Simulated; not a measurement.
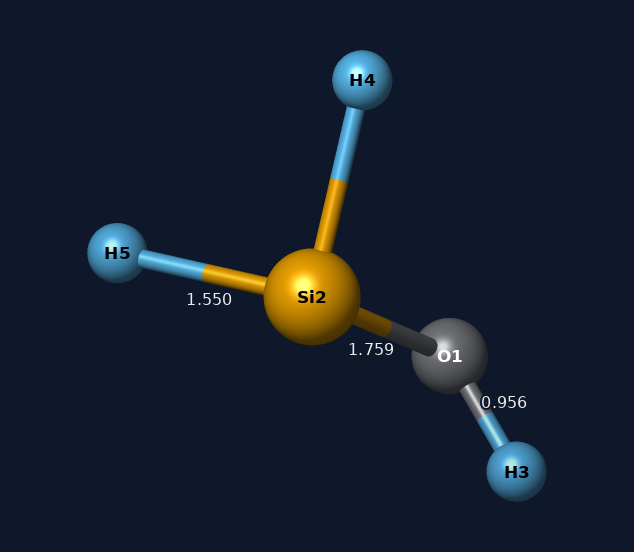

The numbers beside the sticks are distances in Å. Sticks don't show bond order. The species has charge −1 and is a spin singlet. Computed geometry: PBE0-D4/def2-TZVPD optimisation. No frequency run is at hand to confirm it as a minimum.

Which of the marked bonds are single, double, triple or aromatic?

O1–Si2 single; O1–H3 single; Si2–H5 single. This is one Lewis structure.

Write the SMILES.

O[SiH2-]

The PBE0-D4/def2-TZVPD relaxation behind this (5 atoms in its input) took 12 s of wall time on 2 threads of Arm Neoverse V2. The host was shared, so the time is rough. The program was a development build.
